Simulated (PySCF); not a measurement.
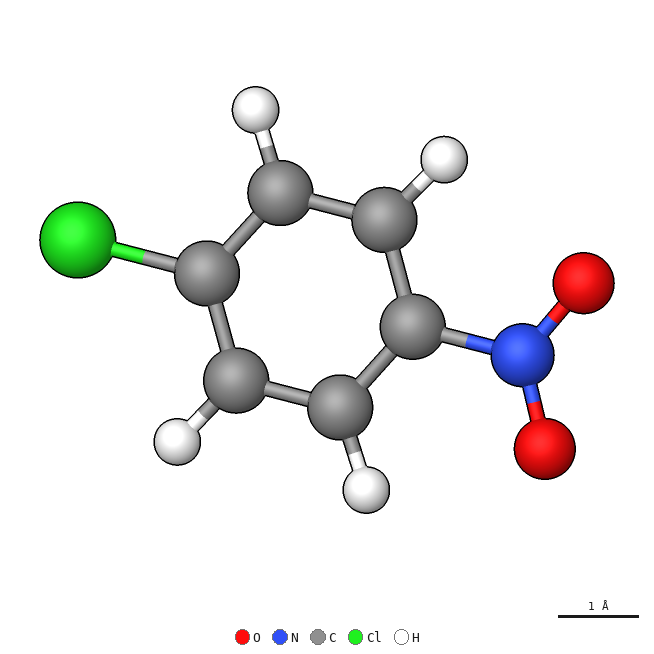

Rendered structure (ball-and-stick style). Every bond is drawn as one stick, whatever its order.

Description:

The molecule is C6H4ClNO2. Its SMILES string is `O=[N+]([O-])c1ccc(Cl)cc1`. Independent rings (smallest set): 1 of 6 members, 1 of them aromatic. Among its groups: C–Cl bond. This geometry has C2v symmetry. All atoms lie on one plane. Coordination: 1 N trigonal planar; 6 C trigonal planar.

More results for the same structure follow; atom numbers are the same in all pictures, views and colours differ. The geometry was computed by an optimisation with PBE0-D3(BJ)/def2-SVP. No frequency run is at hand to confirm it as a minimum.

**Geometry**

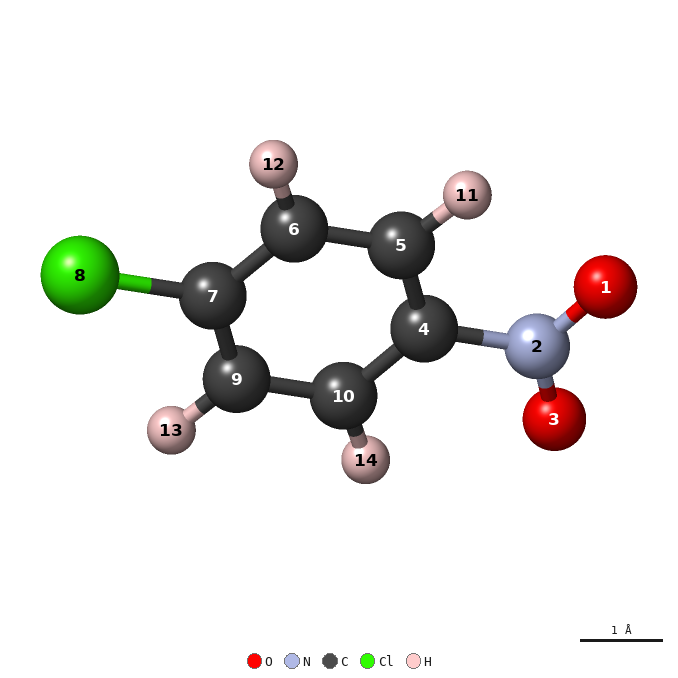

Atoms carry their numbers in the input. No frequency run is at hand to confirm it as a minimum.

Estimate the angles O1–N2–O3, O1–N2–C4, N2–C4–C5, C5–C4–C10, C6–C7–C9, C6–C7–Cl8, C5–C6–C7, C7–C6–H12, C5–C6–H12, C4–C5–C6, C4–C5–H11, C6–C5–H11.

```
    angle  degrees
 O1–N2–O3    125.3
 O1–N2–C4    117.4
 N2–C4–C5    119.0
C5–C4–C10    122.0
 C6–C7–C9    121.2
C6–C7–Cl8    119.4
 C5–C6–C7    119.4
C7–C6–H12    119.7
C5–C6–H12    120.8
 C4–C5–C6    119.0
C4–C5–H11    119.2
C6–C5–H11    121.8
```

**NMR shielding**

The questions are on isotropic NMR shieldings of the H atoms. No frequency run is at hand to confirm it as a minimum. Properties computed with GIAO ωB97X-D/pcSseg-1 NMR shielding, non-relativistic, IEF-PCM chloroform (PySCF 2.14.0).

Give the isotropic NMR shieldings of the H atoms atom by atom.

| atom | σ (ppm) |
| --- | --- |
| H11 | 22.72 |
| H12 | 23.55 |
| H13 | 23.55 |
| H14 | 22.72 |

**Dipole moment**

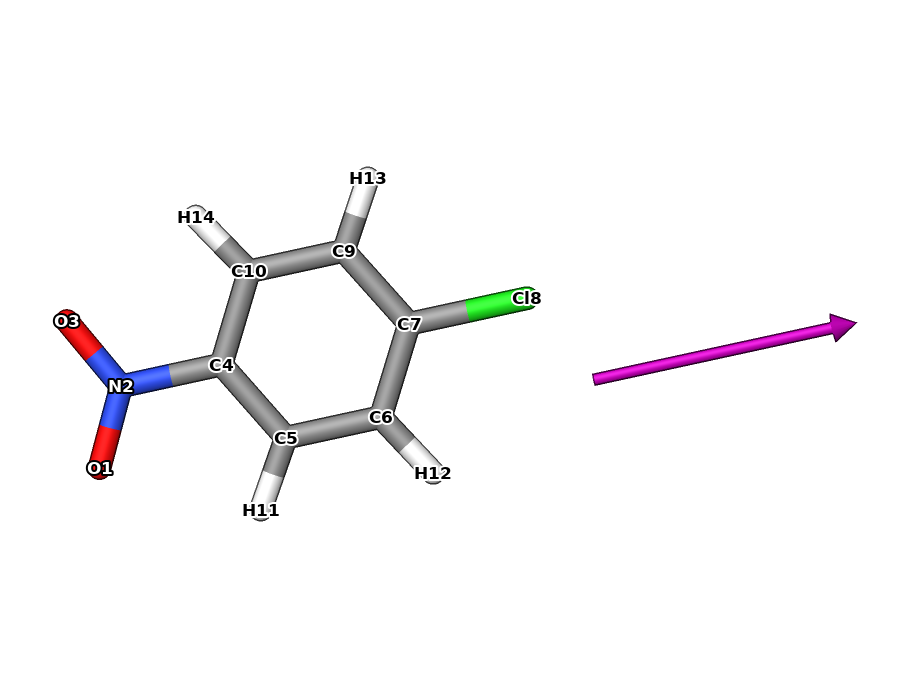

The arrow beside the molecule shows the direction of the dipole moment, from the negative to the positive end (its length means nothing). No frequency run is at hand to confirm it as a minimum. Method: WP04/pcSseg-1 in chloroform (IEF-PCM) (PySCF 2.14.0).

Estimate the dipole moment.

3.97 D; it points from the side of O1, O3 to the side of Cl8 (the outermost atoms at the two ends).

**Charges**

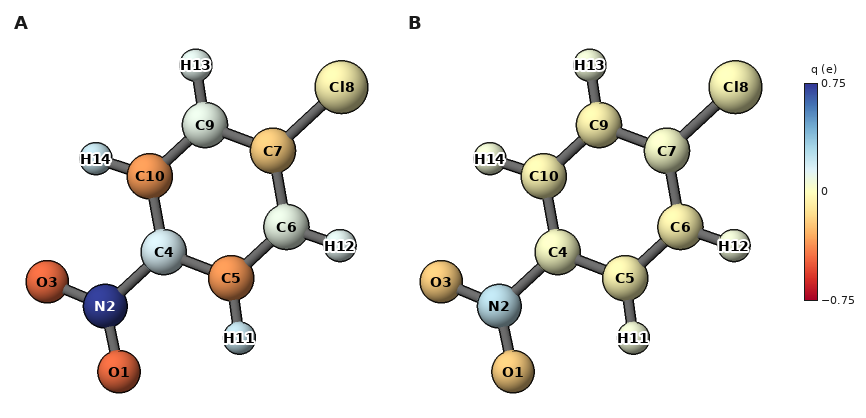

Atomic charges of one calculation by 2 schemes, on one colour scale. No frequency run is at hand to confirm it as a minimum. Computed with PBE0/pcSseg-1 in chloroform (IEF-PCM) (PySCF 2.14.0).

The schemes are ESP-fitted, Hirshfeld. Which panel shows which?

A ESP-fitted, B Hirshfeld.

List the charges (e), one line for each set of equivalent atoms.

| atom | ESP-fitted | Hirshfeld |
| --- | --- | --- |
| O1, O3 | −0.44 | −0.20 |
| N2 | 0.72 | 0.24 |
| C4 | 0.17 | 0.02 |
| C5, C10 | −0.34 | −0.03 |
| C6, C9 | 0.10 | −0.04 |
| C7 | −0.19 | 0.03 |
| Cl8 | −0.04 | −0.01 |
| H11, H14 | 0.22 | 0.06 |
| H12, H13 | 0.13 | 0.07 |

Wall-clock times with 14 atoms in the input: WP04/pcSseg-1 NMR shielding, 26 s; PBE0/pcSseg-1 NMR shielding, 27 s; wB97X-D/pcSseg-1 NMR shielding, 35 s; PBE0-D3(BJ)/def2-SVP geometry optimisation, 1.9 min. They ran on one thread of Arm Neoverse V1. This isn't a like-for-like benchmark. The hosts were shared with other jobs, which can slow a run.
